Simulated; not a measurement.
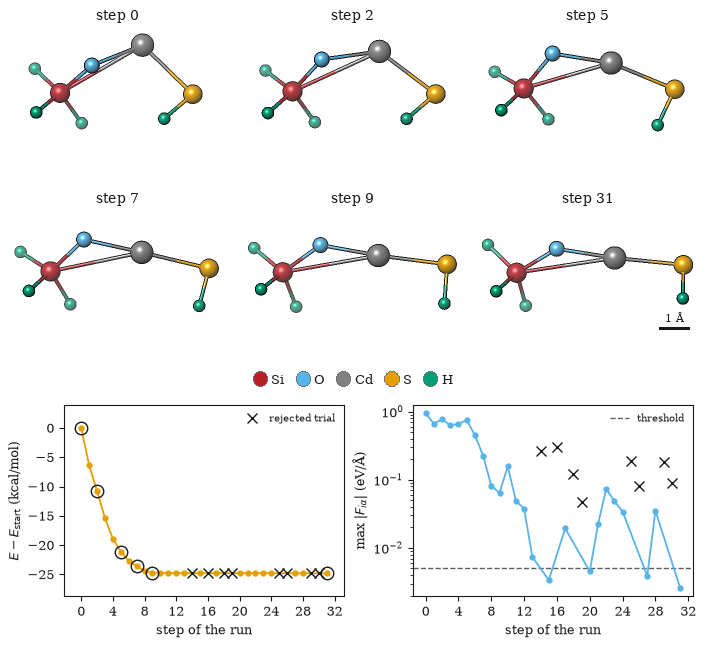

Frames of a relaxation of CdSiH4SO, marked on the history of the run. Style: ball-and-stick. Shown at a tilt.

The start comes from GFN2-xTB.

Theory: RKS PBE0-D4/def2-TZVP.

Input file:
```yaml
crystal:
  periodic: [false, false, false]
  atoms:
    - {symbol: Si, position_ang: [-0.051580, 1.342600, -0.200770]}
    - {symbol: O, position_ang: [0.396220, 0.349720, 0.970640]}
    - {symbol: Cd, position_ang: [1.391900, -1.352970, 0.688740]}
    - {symbol: S, position_ang: [-0.103960, -3.083370, 0.133660]}
    - {symbol: H, position_ang: [-0.539240, 0.548430, -1.372450]}
    - {symbol: H, position_ang: [-1.129120, 2.159830, 0.355120]}
    - {symbol: H, position_ang: [1.078910, 2.174760, -0.655390]}
    - {symbol: H, position_ang: [-1.043110, -2.138990, 0.080440]}
basis:
  gaussian: {orbitals: def2-TZVP}
hamiltonian: {xc: pbe0, dispersion: d4}
relax: {f_tol: 0.005, max_steps: 150}
```

Launched with:
```bash
dft run in.yaml --threads 4 --pin off --events-out ev --progress --plain --max-ram 10444MiB
```

### Describe the path.

After 23 accepted moves (31 points after the start) the energy has fallen by 24.8 kcal/mol. The largest force component goes from 0.94 to 0.0026 eV/Å. The line search rejected the trial steps at points 14, 16, 18, 19, 25, 26, 29, 30 of the run, counted from 0. The forces were under the threshold at step 15 (counted from 0), but the run went on from there. The atom that moves furthest after the best rigid fit is H8 (1.68 Å). By element the largest moves are H 1.68 Å, Cd 1.04 Å, S 0.81 Å, O 0.49 Å, Si 0.48 Å. Among the contacts that change: Si1–Cd3 3.184 → 3.336 Å, Cd3–S4 2.354 → 2.313 Å, O2–Cd3 1.992 → 1.962 Å, Si1–H6 1.462 → 1.492 Å. Among the angles between lasting bonds that change: O2–Cd3–S4 110.1° → 176.8°, Si1–O2–Cd3 124.5° → 136.9°, Cd3–S4–H8 86.3° → 93.4°. From step 0 to 2: O and S atoms move most (0.27 Å), energy −10.8 kcal/mol. From step 2 to 5: H8 moves most (0.58 Å), energy −10.4 kcal/mol. From step 5 to 7: H8 moves most (0.39 Å), energy −2.48 kcal/mol. From step 7 to 9: H atoms move most (0.35 Å), energy −1.08 kcal/mol. From step 9 to 31: H8 moves most (0.36 Å), energy −0.12 kcal/mol.

```json
{"step": "0", "E − E(0), kcal/mol": "0.00", "largest force component, eV/Å": "0.9393", "note": ""}
{"step": "1", "E − E(0), kcal/mol": "-6.36", "largest force component, eV/Å": "0.6662", "note": ""}
{"step": "2", "E − E(0), kcal/mol": "-10.76", "largest force component, eV/Å": "0.7702", "note": ""}
{"step": "3", "E − E(0), kcal/mol": "-15.40", "largest force component, eV/Å": "0.6339", "note": ""}
{"step": "4", "E − E(0), kcal/mol": "-18.92", "largest force component, eV/Å": "0.6582", "note": ""}
{"step": "5", "E − E(0), kcal/mol": "-21.11", "largest force component, eV/Å": "0.7525", "note": ""}
{"step": "6", "E − E(0), kcal/mol": "-22.68", "largest force component, eV/Å": "0.4507", "note": ""}
{"step": "7", "E − E(0), kcal/mol": "-23.60", "largest force component, eV/Å": "0.2267", "note": ""}
{"step": "8", "E − E(0), kcal/mol": "-24.37", "largest force component, eV/Å": "0.0813", "note": ""}
{"step": "9", "E − E(0), kcal/mol": "-24.68", "largest force component, eV/Å": "0.0643", "note": ""}
{"step": "10", "E − E(0), kcal/mol": "-24.72", "largest force component, eV/Å": "0.1566", "note": ""}
{"step": "11", "E − E(0), kcal/mol": "-24.76", "largest force component, eV/Å": "0.0492", "note": ""}
{"step": "12", "E − E(0), kcal/mol": "-24.77", "largest force component, eV/Å": "0.0375", "note": ""}
{"step": "13", "E − E(0), kcal/mol": "-24.77", "largest force component, eV/Å": "0.0074", "note": ""}
{"step": "14", "E − E(0), kcal/mol": "-24.75", "largest force component, eV/Å": "0.2609", "note": "rejected"}
{"step": "16", "E − E(0), kcal/mol": "-24.74", "largest force component, eV/Å": "0.3063", "note": "rejected"}
{"step": "17", "E − E(0), kcal/mol": "-24.78", "largest force component, eV/Å": "0.0193", "note": ""}
{"step": "18", "E − E(0), kcal/mol": "-24.78", "largest force component, eV/Å": "0.1227", "note": "rejected"}
{"step": "19", "E − E(0), kcal/mol": "-24.77", "largest force component, eV/Å": "0.0473", "note": "rejected"}
{"step": "20", "E − E(0), kcal/mol": "-24.78", "largest force component, eV/Å": "0.0045", "note": ""}
{"step": "21", "E − E(0), kcal/mol": "-24.78", "largest force component, eV/Å": "0.0221", "note": ""}
{"step": "22", "E − E(0), kcal/mol": "-24.79", "largest force component, eV/Å": "0.0741", "note": ""}
{"step": "23", "E − E(0), kcal/mol": "-24.79", "largest force component, eV/Å": "0.0485", "note": ""}
{"step": "24", "E − E(0), kcal/mol": "-24.79", "largest force component, eV/Å": "0.0342", "note": ""}
{"step": "25", "E − E(0), kcal/mol": "-24.78", "largest force component, eV/Å": "0.1904", "note": "rejected"}
{"step": "27", "E − E(0), kcal/mol": "-24.79", "largest force component, eV/Å": "0.0039", "note": ""}
{"step": "28", "E − E(0), kcal/mol": "-24.80", "largest force component, eV/Å": "0.0351", "note": ""}
{"step": "29", "E − E(0), kcal/mol": "-24.79", "largest force component, eV/Å": "0.1817", "note": "rejected"}
{"step": "30", "E − E(0), kcal/mol": "-24.79", "largest force component, eV/Å": "0.0906", "note": "rejected"}
{"step": "31", "E − E(0), kcal/mol": "-24.80", "largest force component, eV/Å": "0.0026", "note": ""}
```

Cost: the PBE0-D4/def2-TZVP relaxation behind this (8 atoms in its input) needed 84 s of wall time on 4 threads of Arm Neoverse V2. The host was shared with other jobs. The program was a development build.
